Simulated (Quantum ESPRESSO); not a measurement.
# Carriers in AlGaN2 ([0001] superlattice of 3 + 3 bilayers, cell built by hand), part 2 of 7

How do electrons and holes move in AlGaN2 ([0001] superlattice of 3 + 3 bilayers, cell built by hand)? Find the band edges, their curvature and the transport coefficients against doping.

Quantum ESPRESSO 7.5; DFT PBEsol, scalar-relativistic, plane waves, GBRV ultrasoft pseudopotentials.

So far, gap on the ground-state mesh (eV): step 2 (a first look on a coarse mesh) 2.63.

The structure was built from a prototype and need not be the compound's stable phase.

## (3) Relaxation

Gaps and masses hang on the geometry, which is therefore relaxed at this level first.

Input file relax.in:

```
&control
   calculation = 'vc-relax'
   prefix = 'x'
   outdir = './tmp'
   pseudo_dir = './pseudo'
   tprnfor = .true.
   tstress = .true.
   forc_conv_thr = 2.0d-05
   etot_conv_thr = 1.0d-07
   nstep = 40
/
&system
   ibrav = 0
   nat = 12
   ntyp = 3
   ecutwfc = 45.0
   ecutrho = 270.0
   occupations = 'fixed'
   nbnd = 50
/
&electrons
   conv_thr = 1.0d-11
   mixing_beta = 0.7
   electron_maxstep = 100
/
&ions
/
&cell
   press_conv_thr = 0.1
/
ATOMIC_SPECIES
 Ga     69.7230  Ga.upf
 Al     26.9815  Al.upf
 N      14.0070  N.upf
CELL_PARAMETERS angstrom
     3.150000000    0.000000000    0.000000000
    -1.575000000    2.727980000    0.000000000
     0.000000000    0.000000000   15.309000000
ATOMIC_POSITIONS crystal
 Ga     0.333333000   0.666667000   0.000000000
 Ga     0.666667000   0.333333000   0.166667000
 Ga     0.333333000   0.666667000   0.333333000
 Al     0.666667000   0.333333000   0.500000000
 Al     0.333333000   0.666667000   0.666667000
 Al     0.666667000   0.333333000   0.833333000
 N      0.333333000   0.666667000   0.125000000
 N      0.666667000   0.333333000   0.291667000
 N      0.333333000   0.666667000   0.458333000
 N      0.666667000   0.333333000   0.625000000
 N      0.333333000   0.666667000   0.791667000
 N      0.666667000   0.333333000   0.958333000
K_POINTS automatic
 9 9 2 0 0 0
```

Command:

```sh
OMP_NUM_THREADS=1 mpirun -n 4 pw.x -nk 4 -in relax.in > relax.out
```

The log of the run:

```text
[banners, grids, parts of the stress and lines that vanish by symmetry left out]
[banner, memory and clock lines left out]
Program PWSCF v.7.5

[...]
kinetic-energy cutoff     =      45.0000  Ry
     charge density cutoff     =     270.0000  Ry
     scf convergence threshold =      1.0E-11
[...]
energy convergence thresh.=      1.0E-07
     force convergence thresh. =      2.0E-05
     press convergence thresh. =      1.0E-01
     Exchange-correlation= SLA  PW   PSX  PSC
                           (   1   4  10   8   0   0   0)
[...]
6 Sym. Ops. (no inversion) found
[...]
number of k points=    24
[...]
c_bands:  4 eigenvalues not converged
     c_bands:  1 eigenvalues not converged
     c_bands:  3 eigenvalues not converged
[...]
End of self-consistent calculation
[...]
highest occupied, lowest unoccupied level (ev):     9.1837   11.8160
!    total energy              =   -1386.41048164 Ry
[...]
convergence has been achieved in  27 iterations
[...]
atom    1 type  1   force =     0.00000000   -0.00000000   -0.00840728
     atom    2 type  1   force =     0.00000000    0.00000000   -0.00891550
     atom    3 type  1   force =     0.00000000    0.00000000   -0.00564588
     atom    4 type  2   force =     0.00000000    0.00000000   -0.00904079
     atom    5 type  2   force =     0.00000000    0.00000000   -0.00887728
     atom    6 type  2   force =     0.00000000   -0.00000000   -0.01277534
     atom    7 type  3   force =     0.00000000    0.00000000    0.00877148
     atom    8 type  3   force =     0.00000000    0.00000000    0.00828769
     atom    9 type  3   force =     0.00000000   -0.00000000    0.04564532
     atom   10 type  3   force =     0.00000000    0.00000000    0.00911517
     atom   11 type  3   force =     0.00000000    0.00000000    0.00907373
     atom   12 type  3   force =     0.00000000    0.00000000   -0.02723132
     Total force =     0.060348     Total SCF correction =     0.000016
[...]
total   stress  (Ry/bohr**3)                   (kbar)     P=       -4.06
[...]
number of bfgs steps    =   0
[...]
CELL_PARAMETERS (angstrom)
[...]
ATOMIC_POSITIONS (crystal)
Ga               0.3333330000        0.6666670000       -0.0002906095
Ga               0.6666670000        0.3333330000        0.1663588231
Ga               0.3333330000        0.6666670000        0.3331378422
Al               0.6666670000        0.3333330000        0.4996874924
[...]
New effective cutoffs (rho, wfc):  270.77   45.16
[...]
End of self-consistent calculation
[...]
highest occupied, lowest unoccupied level (ev):     9.1487   11.8183
!    total energy              =   -1386.41326199 Ry
[...]
convergence has been achieved in  12 iterations
[...]
atom    1 type  1   force =     0.00000000   -0.00000000   -0.01016023
     atom    2 type  1   force =    -0.00000000   -0.00000000   -0.00258880
[...]
Total force =     0.033825     Total SCF correction =     0.000004
[...]
total   stress  (Ry/bohr**3)                   (kbar)     P=       -0.85
[...]
number of bfgs steps    =   1
[...]
CELL_PARAMETERS (angstrom)
[...]
ATOMIC_POSITIONS (crystal)
[...]
New effective cutoffs (rho, wfc):  270.98   45.19
[...]
End of self-consistent calculation
[...]
highest occupied, lowest unoccupied level (ev):     9.1603   11.8227
!    total energy              =   -1386.41510960 Ry
[...]
convergence has been achieved in  12 iterations
[...]
Total force =     0.026119     Total SCF correction =     0.000011
[...]
total   stress  (Ry/bohr**3)                   (kbar)     P=        1.41
[...]
number of bfgs steps    =   2
[...]
CELL_PARAMETERS (angstrom)
[...]
ATOMIC_POSITIONS (crystal)
[...]
New effective cutoffs (rho, wfc):  270.66   45.12
[...]
End of self-consistent calculation
[...]
highest occupied, lowest unoccupied level (ev):     9.1758   11.8167
!    total energy              =   -1386.41655985 Ry
[...]
convergence has been achieved in  12 iterations
[...]
Total force =     0.027028     Total SCF correction =     0.000011
[...]
total   stress  (Ry/bohr**3)                   (kbar)     P=        1.40
[...]
number of bfgs steps    =   3
[...]
CELL_PARAMETERS (angstrom)
[...]
ATOMIC_POSITIONS (crystal)
[...]
New effective cutoffs (rho, wfc):  271.71   45.32
[...]
highest occupied, lowest unoccupied level (ev):     9.1968   11.8129
!    total energy              =   -1386.41772952 Ry
[...]
convergence has been achieved in  12 iterations
[...]
Total force =     0.022535     Total SCF correction =     0.000021
[...]
total   stress  (Ry/bohr**3)                   (kbar)     P=        0.72
[...]
number of bfgs steps    =   4
[...]
highest occupied, lowest unoccupied level (ev):     9.2170   11.8107
!    total energy              =   -1386.41830172 Ry
[...]
convergence has been achieved in  12 iterations
[...]
Total force =     0.011583     Total SCF correction =     0.000009
[...]
total   stress  (Ry/bohr**3)                   (kbar)     P=        0.14
[...]
number of bfgs steps    =   5
[...]
highest occupied, lowest unoccupied level (ev):     9.2309   11.8046
!    total energy              =   -1386.41849766 Ry
[...]
convergence has been achieved in  10 iterations
[...]
Total force =     0.002262     Total SCF correction =     0.000006
[...]
total   stress  (Ry/bohr**3)                   (kbar)     P=       -0.12
[...]
number of bfgs steps    =   7
[...]
highest occupied, lowest unoccupied level (ev):     9.2329   11.8032
!    total energy              =   -1386.41850855 Ry
[...]
convergence has been achieved in  10 iterations
[...]
Total force =     0.001676     Total SCF correction =     0.000005
[...]
total   stress  (Ry/bohr**3)                   (kbar)     P=        0.01
[...]
number of bfgs steps    =   8
[...]
highest occupied, lowest unoccupied level (ev):     9.2342   11.8018
!    total energy              =   -1386.41851215 Ry
[...]
convergence has been achieved in   9 iterations
[...]
Total force =     0.000694     Total SCF correction =     0.000007
[...]
total   stress  (Ry/bohr**3)                   (kbar)     P=        0.03
[...]
number of bfgs steps    =   9
[...]
highest occupied, lowest unoccupied level (ev):     9.2348   11.8015
!    total energy              =   -1386.41851264 Ry
[...]
convergence has been achieved in   9 iterations
[...]
Total force =     0.000151     Total SCF correction =     0.000005
[...]
total   stress  (Ry/bohr**3)                   (kbar)     P=        0.01
[...]
number of bfgs steps    =  10
[...]
New effective cutoffs (rho, wfc):  271.03   45.21
[...]
highest occupied, lowest unoccupied level (ev):     9.2349   11.8016
!    total energy              =   -1386.41851267 Ry
[...]
convergence has been achieved in   8 iterations
[...]
Total force =     0.000043     Total SCF correction =     0.000003
[...]
total   stress  (Ry/bohr**3)                   (kbar)     P=        0.01
[...]
number of bfgs steps    =  11
[...]
small trust_radius: resetting bfgs history
[...]
CELL_PARAMETERS (angstrom)
[...]
ATOMIC_POSITIONS (crystal)
[...]
New effective cutoffs (rho, wfc):  271.04   45.21
[...]
End of self-consistent calculation
[...]
highest occupied, lowest unoccupied level (ev):     9.2349   11.8015
!    total energy              =   -1386.41851267 Ry
[...]
convergence has been achieved in   7 iterations
[...]
atom   11 type  3   force =    -0.00000000   -0.00000000   -0.00001271
     atom   12 type  3   force =    -0.00000000   -0.00000000    0.00000375
     Total force =     0.000032     Total SCF correction =     0.000001
[...]
total   stress  (Ry/bohr**3)                   (kbar)     P=       -0.00
[...]
bfgs converged in  13 scf cycles and  12 bfgs steps
[...]
End of BFGS Geometry Optimization
     Final enthalpy           =   -1386.4185126673 Ry
     File ./tmp/x.bfgs deleted, as requested
[...]
CELL_PARAMETERS (angstrom)
[...]
ATOMIC_POSITIONS (crystal)
[...]
N                0.3333330000        0.6666670000        0.7900952669
N                0.6666670000        0.3333330000        0.9525976468
[...]
Final scf calculation at the relaxed structure.
[...]
kinetic-energy cutoff     =      45.0000  Ry
     charge density cutoff     =     270.0000  Ry
     scf convergence threshold =      1.0E-13
[...]
press convergence thresh. =      1.0E-01
     Exchange-correlation= SLA  PW   PSX  PSC
                           (   1   4  10   8   0   0   0)
[...]
6 Sym. Ops. (no inversion) found
[...]
number of k points=    24
[...]
c_bands:  1 eigenvalues not converged
[...]
c_bands:  5 eigenvalues not converged
     c_bands:  1 eigenvalues not converged
[...]
End of self-consistent calculation
[...]
highest occupied, lowest unoccupied level (ev):     9.2349   11.8015
!    total energy              =   -1386.41839696 Ry
[...]
convergence has been achieved in  31 iterations
[...]
atom    1 type  1   force =    -0.00000000   -0.00000000    0.00000878
     atom    2 type  1   force =     0.00000000    0.00000000    0.00000778
     atom    3 type  1   force =     0.00000000    0.00000000    0.00001045
     atom    4 type  2   force =    -0.00000000   -0.00000000   -0.00000661
[...]
atom   11 type  3   force =     0.00000000    0.00000000   -0.00001263
     atom   12 type  3   force =     0.00000000    0.00000000    0.00000242
     Total force =     0.000031     Total SCF correction =     0.000001
[...]
total   stress  (Ry/bohr**3)                   (kbar)     P=       -0.04
[...]
XML data file, charge density, pseudopotentials, collected wavefunctions
```

It took 18 min on 4 MPI ranks of Arm Neoverse N1, shared host; peak memory 0.18 GiB; 72 min of CPU time.

Relaxation path:

```
step  energy less that of the first step (eV)  largest force (eV/Å)  volume (Å³)
   1                                   0.0000                1.1736       131.55
   2                                  -0.0378                0.5324       131.28
   3                                  -0.0630                0.3400       131.08
   4                                  -0.0827                0.3522       131.03
   5                                  -0.0986                0.2981       131.02
   6                                  -0.1064                0.1521       131.03
   7                                  -0.1086                0.0521       131.05
   8                                  -0.1091                0.0376       131.06
   9                                  -0.1092                0.0239       131.05
  10                                  -0.1093                0.0085       131.05
  11                                  -0.1093                0.0025       131.05
  12                                  -0.1093                0.0007       131.05
  13                                  -0.1093                0.0003       131.05
  14                                  -0.1077                0.0003       131.05
```

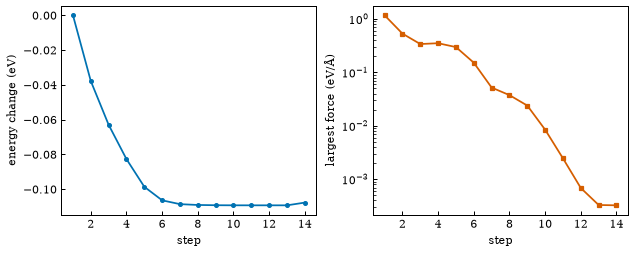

Energy and largest force along the relaxation.

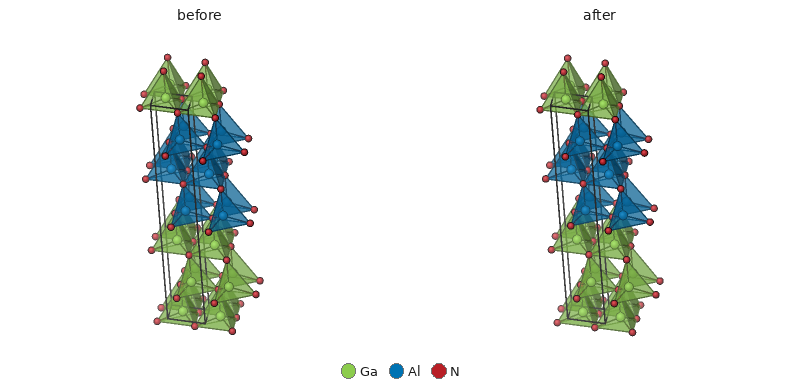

The structure before and after the relaxation, drawn at the same scale.

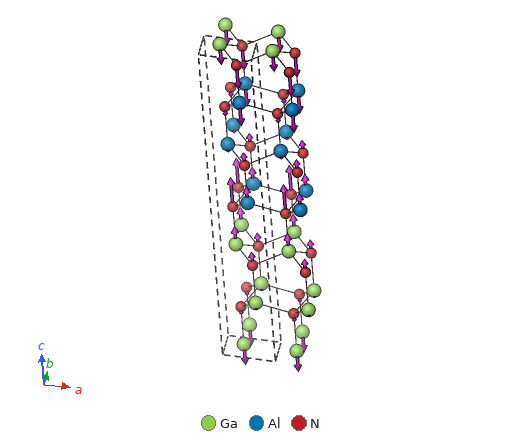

Displacements in the relaxation, exaggerated, measured against the changing cell; the longest in the cell stands for 0.11 Å. 2×2×1 cells are drawn. Some periodic images of atoms are drawn too.

```
conventional cell, symmetrised  before   after  change
                         a (Å)   3.150   3.148  -0.1 %
                         b (Å)   3.150   3.148  -0.1 %
                         c (Å)  15.309  15.273  -0.2 %
              volume (Å³/atom)   10.96   10.92  -0.4 %
```

The atoms that moved most (Å, as changes of fractional coordinates times the final cell):

```
atom     dx     dy      dz  length
  N9  0.000  0.000   0.110   0.110
 N12  0.000  0.000  -0.088   0.088
 Al6  0.000  0.000  -0.077   0.077
 Ga1  0.000  0.000  -0.067   0.067
 Ga3  0.000  0.000   0.055   0.055
 Al4  0.000  0.000   0.050   0.050
  N8  0.000  0.000   0.041   0.041
 N10  0.000  0.000   0.039   0.039
```

The relaxed structure:

```cif
data_structure
_symmetry_space_group_name_H-M 'P 1'
_symmetry_Int_Tables_number 1
_cell_length_a 3.1477
_cell_length_b 3.1477
_cell_length_c 15.2734
_cell_angle_alpha 90.000
_cell_angle_beta 90.000
_cell_angle_gamma 120.000
_cell_volume 131.05
loop_
_atom_site_label
_atom_site_type_symbol
_atom_site_fract_x
_atom_site_fract_y
_atom_site_fract_z
_atom_site_occupancy
Ga1 Ga 0.33333 0.66667 0.99561 1
Ga2 Ga 0.66667 0.33333 0.16613 1
Ga3 Ga 0.33333 0.66667 0.33693 1
Al4 Al 0.66667 0.33333 0.50325 1
Al5 Al 0.33333 0.66667 0.66589 1
Al6 Al 0.66667 0.33333 0.82829 1
N7 N 0.33333 0.66667 0.12379 1
N8 N 0.66667 0.33333 0.29436 1
N9 N 0.33333 0.66667 0.46551 1
N10 N 0.66667 0.33333 0.62754 1
N11 N 0.33333 0.66667 0.79010 1
N12 N 0.66667 0.33333 0.95260 1
```

Numbers from this step:

```yaml
free_energy: -18863.1832 eV
energy_per_atom: -1571.9319 eV
volume_per_atom: 10.92 Å³
pressure: -0.004 GPa
gap_on_the_ground_state_mesh: 2.567 eV
```

The relaxation ends with a largest force of 3.2e-4 eV/Å.

(Part 2 of 7 ends here.)

[Launcher and loader lines and one remark on files are left out of these logs.]

[Logs are printed without paths, hosts, clocks, repeated set-up lines and the standing remarks that a program may print on its own settings, such as how far it seeks lower states.]

[Hosts, paths, dates, database ids (printed as entryN), source tags and the programs' standing remarks are cut or masked in the printed files.]
